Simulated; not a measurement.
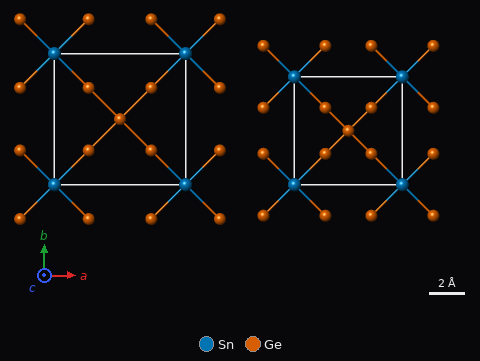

Two geometries of a crystal of SnGe$_{5}$ (a generated structure, set up in P4/mmm) (coarse preliminary run), drawn at one scale. One is the start of a relaxation, the other its converged end. Style: ball-and-stick. Shown: the cell of the calculation, along the c axis.

Computed with DFT PBE, scalar-relativistic, plane waves, PAW. Settings: plane-wave cutoff 420 eV; k-point mesh 4 × 4 × 6; occupations gaussian; smearing width 0.1 eV; no spin polarisation; cell and atoms relaxed; force threshold 0.04 eV/Å; at most 70 steps.

> Which one is relaxed?

The left one is the relaxed one. The largest moves relative to the cell, 0.28 Å, are those of Ge atoms. Sn stays in place. The volume changes by +21.1 %, with a = b 6.291 → 7.645 Å (+21.5 %), c 3.398 → 2.787 Å (−18.0 %). Near-neighbour distances that change, for instance: Ge–Ge 1.896 → 2.580 Å, Ge–Ge 3.398 → 2.787 Å, Sn–Sn 3.398 → 2.787 Å, Ge–Sn 2.552 → 2.825 Å. The space group stays P4/mmm (No. 123). The energy falls by 2084 meV per atom in 9 accepted moves (12 points after the start). The largest force component goes from 8.3 to 0.0014 eV/Å. Pressure: 46.19 GPa at the start and −0.08 GPa at the end. The line search rejected the trial step at point 7 of the run, counted from 0. The SCF was repeated twice at an unchanged geometry on a basis and grid sized afresh for the cell, which shifted the energy by 35.5 meV per atom at most. Cost: 2.6 min on 1 thread of Intel(R) Xeon(R) Platinum 8259CL CPU @ 2.50GHz (Skylake/Cascade Lake), with other jobs on the host, peak memory 0.53 GiB.
